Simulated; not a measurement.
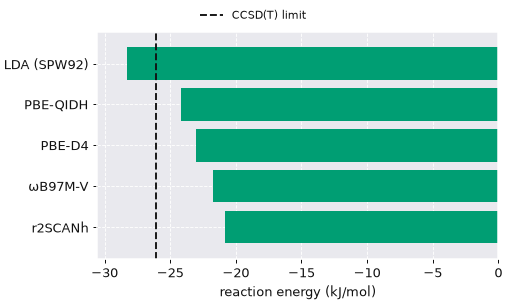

Electronic reaction energy of CH₃AlClFO (C[O][Al]([F])[Cl]) + B₂NH₅ (BNB) → CH₇B₂N (BN(B)C) + AlHOClF ([OH][Al]([F])[Cl]) (SMILES in brackets) at several levels (functionals in def2-TZVPP unless a basis is named), isolated molecules at PBE0-D4 triple-zeta geometries, minima by their frequencies, no zero-point or thermal terms. The line is frozen-core CCSD(T) at the basis limit (MP2 extrapolated from triple and quadruple zeta, plus CCSD(T) less MP2 in a smaller set). PBE-QIDH holds a correlation term that converges slowly with the basis, so part of the distance to the limit is basis error. No dispersion term is added to PBE-QIDH and r2SCANh.

**Which level comes closest to the line (CCSD(T) limit), and which misses most?**

Closest PBE-QIDH (−24.2 kJ/mol), against −26.1 kJ/mol; farthest r2SCANh (−20.8 kJ/mol).

**Give the values.**

| level | kJ/mol | less CCSD(T) limit |
| --- | --- | --- |
| LDA (SPW92) | −28.3 | −2.2 |
| PBE-QIDH | −24.2 | 1.9 |
| PBE-D4 | −23.1 | 3.0 |
| ωB97M-V | −21.7 | 4.3 |
| r2SCANh | −20.8 | 5.3 |
| CCSD(T) limit | −26.1 | 0.0 |

Note: one conformer of each flexible molecule.
